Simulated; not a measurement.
```yaml
crystal:
  lattice:
    - [-2.07134, -6.21403, 4.74230]
    - [-6.21403, 2.07134, -4.74230]
    - [6.21403, -2.07134, -4.74230]
  atoms:
    - { symbol: Lu, position: [0.40000, 0.80000, 0.60000] }
    - { symbol: Lu, position: [0.00000, 0.00000, 0.00000] }
    - { symbol: Lu, position: [0.20000, 0.40000, 0.80000] }
    - { symbol: Lu, position: [0.80000, 0.60000, 0.20000] }
    - { symbol: Lu, position: [0.60000, 0.20000, 0.40000] }
    - { symbol: Os, position: [0.50000, 0.25000, 0.75000] }
    - { symbol: Os, position: [0.10000, 0.45000, 0.15000] }
    - { symbol: Os, position: [0.30000, 0.85000, 0.95000] }
    - { symbol: Os, position: [0.90000, 0.05000, 0.35000] }
    - { symbol: Os, position: [0.70000, 0.65000, 0.55000] }
    - { symbol: Os, position: [0.70000, 0.15000, 0.05000] }
    - { symbol: Os, position: [0.30000, 0.35000, 0.45000] }
    - { symbol: Os, position: [0.50000, 0.75000, 0.25000] }
    - { symbol: Os, position: [0.10000, 0.95000, 0.65000] }
    - { symbol: Os, position: [0.90000, 0.55000, 0.85000] }
    - { symbol: Si, position: [0.40000, 0.42759, 0.22759] }
    - { symbol: Si, position: [0.00000, 0.62759, 0.62759] }
    - { symbol: Si, position: [0.20000, 0.02759, 0.42759] }
    - { symbol: Si, position: [0.80000, 0.22759, 0.82759] }
    - { symbol: Si, position: [0.60000, 0.82759, 0.02759] }
    - { symbol: Si, position: [0.40000, 0.17241, 0.97241] }
    - { symbol: Si, position: [0.00000, 0.37241, 0.37241] }
    - { symbol: Si, position: [0.20000, 0.77241, 0.17241] }
    - { symbol: Si, position: [0.80000, 0.97241, 0.57241] }
    - { symbol: Si, position: [0.60000, 0.57241, 0.77241] }
```

Space group I4/mmm; a generated structure, not necessarily the stable one; computed without spin polarisation.

Theory: DFT r2SCAN, scalar-relativistic, plane waves, PAW.

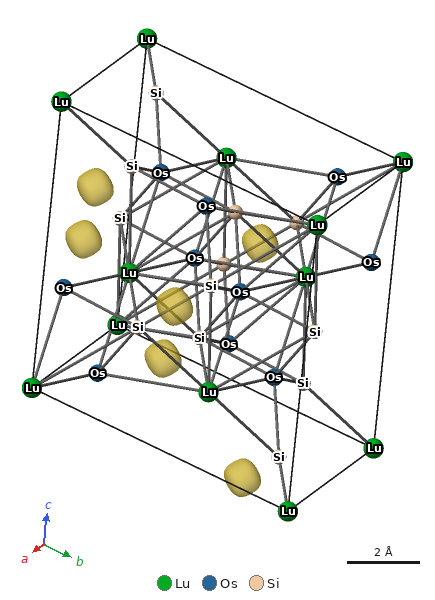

LuSi$_{2}$Os$_{2}$. Isosurface of the electron localisation function at 0.8 (yellow), seen slightly off an axis. Core shells and regions of very low density are left out. Sticks mark near contacts.

In a PAW calculation such maps are meaningful between the atoms, not at the nuclei.

Question: Describe the localisation domains.

Answer: The surface consists of five regions between bonded Si–Si atoms, counted in one cell of 25 atoms. Regions shared between cells count once. Profiles from the grid: Si–Os (2.37 Å): the ELF peaks at about 0.70 in the valence shell of Si, 0.9 Å from its nucleus, and is about 0.50 at the midpoint. Si–Si (2.42 Å): the ELF peaks at about 0.90 between the atoms.

Question: Does the calculation make it a metal, or give it a gap?

Answer: It is gapless in this calculation (a metal or semimetal).

Time and hardware: the r2SCAN single point behind this (25 atoms in its input) took 14 s (wall time) on 8 threads of Arm Neoverse V2, with a peak memory of 3.2 GiB. The command was `dft run input.yaml --threads 8 --pin off --max-ram 14336MiB --backend cpu --events-out ev --progress --plain --runs-dir out`. The host was shared with other jobs. The program was a development build.
